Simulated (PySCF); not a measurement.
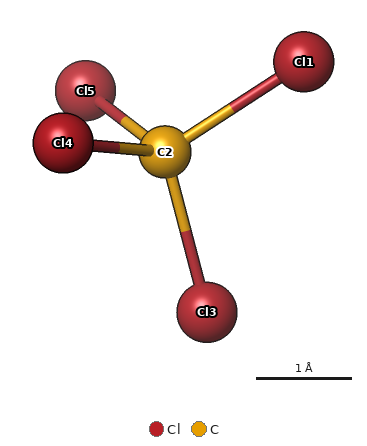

The structure as given in the input (ball-and-stick view, seen at a tilt; atoms are numbered from 1 in the order of the input). Bond lengths as drawn: C–Cl 1.77 Å.

## Run report: CCl₄, excited-state calculation

The run: excited-state calculation of CCl₄, SMILES ClC(Cl)(Cl)Cl. Method and program: TDDFT wB97X-D/def2-SVPD, vertical, gas phase, core orbitals frozen in the response (PySCF 2.14.0).

The geometry comes from this level: PBE0-D3(BJ)/def2-SVP.

Input:
```
{"job": {"kind": "uv", "xc": "wB97X-D", "basis": "def2-SVPD", "ip": true}, "charge": 0, "multiplicity": 1}
Cl     0.133302    -1.733473     0.331579
C     -0.000103    -0.000103     0.000184
Cl    -1.246242     0.705408     1.040079
Cl     1.552948     0.784317     0.324993
Cl    -0.439907     0.243852    -1.696809
```

The first line tells a small driver script what to run in PySCF; the rest is the geometry in Å.

Machine: 1 CPU thread, shared host.

Command:
```bash
OMP_NUM_THREADS=1 python <driver script> task.json out
```

What the program printed:
```
coarse grid: 7584 points
cycle   1  E = -1877.8550722047  dE =  8.028e-01  |g| = 8.564e-01  |ddm| = 2.728e+00
cycle   2  E = -1877.6341847645  dE =  2.209e-01  |g| = 1.387e+00  |ddm| = 2.057e+00
cycle   3  E = -1878.0580479607  dE = -4.239e-01  |g| = 4.808e-02  |ddm| = 1.376e+00
cycle   4  E = -1878.0587439650  dE = -6.960e-04  |g| = 5.725e-03  |ddm| = 1.065e-01
cycle   5  E = -1878.0587678210  dE = -2.386e-05  |g| = 1.571e-03  |ddm| = 2.286e-02
cycle   6  E = -1878.0587692668  dE = -1.446e-06  |g| = 3.710e-04  |ddm| = 4.438e-03
final grid: 58192 points
cycle   7  E = -1878.2709381165  dE = -4.872e-05  |g| = 4.387e-03  |ddm| = 5.585e-02
cycle   8  E = -1878.2709383638  dE = -2.474e-07  |g| = 4.319e-03  |ddm| = 1.393e-02
cycle   9  E = -1878.2709426089  dE = -4.245e-06  |g| = 9.194e-04  |ddm| = 5.043e-03
cycle  10  E = -1878.2709428304  dE = -2.215e-07  |g| = 1.844e-04  |ddm| = 1.230e-03
cycle  11  E = -1878.2709428415  dE = -1.110e-08  |g| = 2.167e-05  |ddm| = 4.624e-04
cycle  12  E = -1878.2709428418  dE = -2.842e-10  |g| = 1.102e-05  |ddm| = 6.533e-05
```

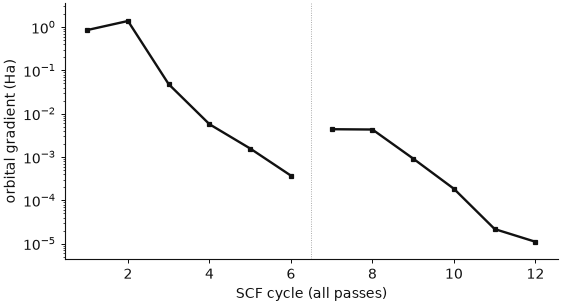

Convergence of the self-consistent field: orbital gradient against the SCF cycle. The dotted line marks the change from a coarse to the final integration grid. The first 6 cycles use a coarse grid, the final grid takes over at cycle 7, and the field converges after 12 cycles in all.

```
converged SCF energy = -1878.2709428418

Static polarisability (au): isotropic 67.841, principal 67.834 67.839 67.850

Singlet excitations
state   eV       nm        f      main configurations
  1   6.2985    196.8   0.00000   H->L 0.69, H-2->L 0.17
  2   6.2987    196.8   0.00000   H-1->L 0.66, H->L 0.12, H-2->L 0.12
  3   6.2996    196.8   0.00000   H-2->L 0.61, H-1->L 0.21, H->L 0.08
  4   7.1393    173.7   0.02242   H-4->L 0.24, H-3->L 0.16, H-5->L 0.11
  5   7.1396    173.7   0.02238   H-5->L 0.30, H-4->L 0.20, H-2->L+2 0.16
  6   7.1400    173.6   0.02236   H-3->L 0.34, H->L+2 0.12, H-5->L 0.10
  7   7.2090    172.0   0.00000   H->L+1 0.35, H-2->L+3 0.29, H-7->L 0.14
  8   7.2097    172.0   0.00000   H-1->L+2 0.36, H-6->L 0.14, H->L+3 0.11
  9   7.7127    160.8   0.00000   H-2->L+1 0.35, H-1->L+2 0.27, H->L+3 0.20
 10   7.7208    160.6   0.00000   H-1->L+1 0.42, H-2->L+2 0.27, H->L+2 0.09

Triplet excitations (Tamm-Dancoff, eV): 5.7259 5.7261 5.7270 6.2914
Vertical ionisation energy (delta-SCF) = 11.5672 eV
```

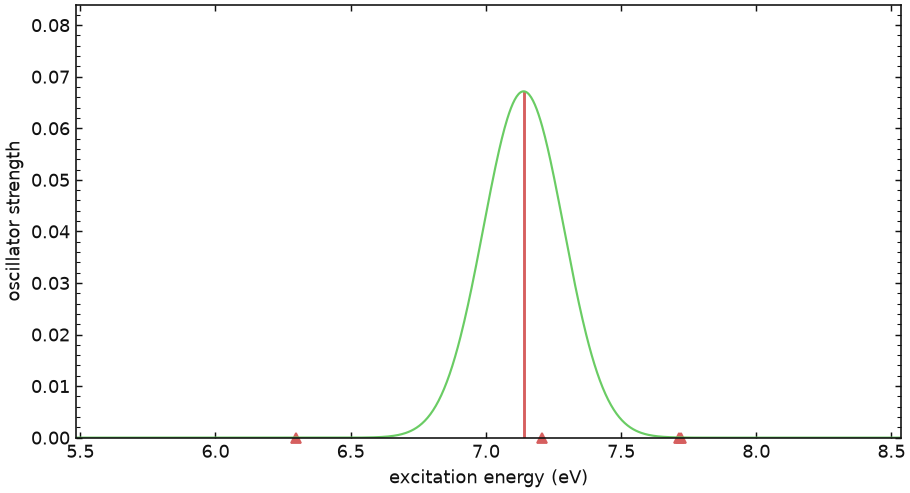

Computed excitations as sticks (degenerate states added up, dark ones marked on the axis), with a Gaussian envelope of 0.35 eV full width at half maximum, scaled to the tallest. Of the 10 states the lowest lies at 6.30 eV (f = 0.000); the strongest line is at 7.14 eV, or 174 nm (f = 0.067, summed over 3 states that lie within 0.004 eV).

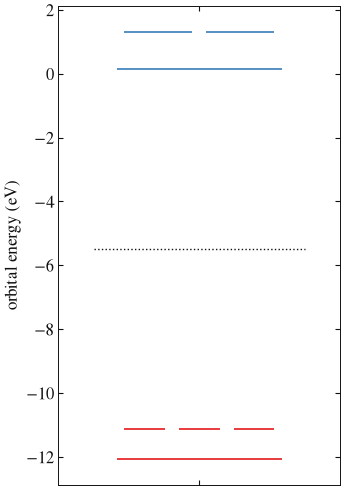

Orbital energies near the frontier; the dotted line parts filled from empty levels, and levels within 0.02 eV of each other stand side by side. Highest filled −11.11 eV, lowest empty 0.15 eV, 11.26 eV apart.

Results in brief:

- outcome: converged
- total energy: −1878.270943 hartree
- HOMO: −11.11 eV
- LUMO: 0.15 eV
- dipole moment: 0.00 D
- mean polarisability: 67.84 a.u.
- vertical ionisation energy: 11.57 eV
- lowest singlet excitation: 6.30 eV
- wall time: 23 s
- peak memory: 0.56 GiB

Hardware used: one thread of Arm Neoverse V2. The machine was shared with other jobs.
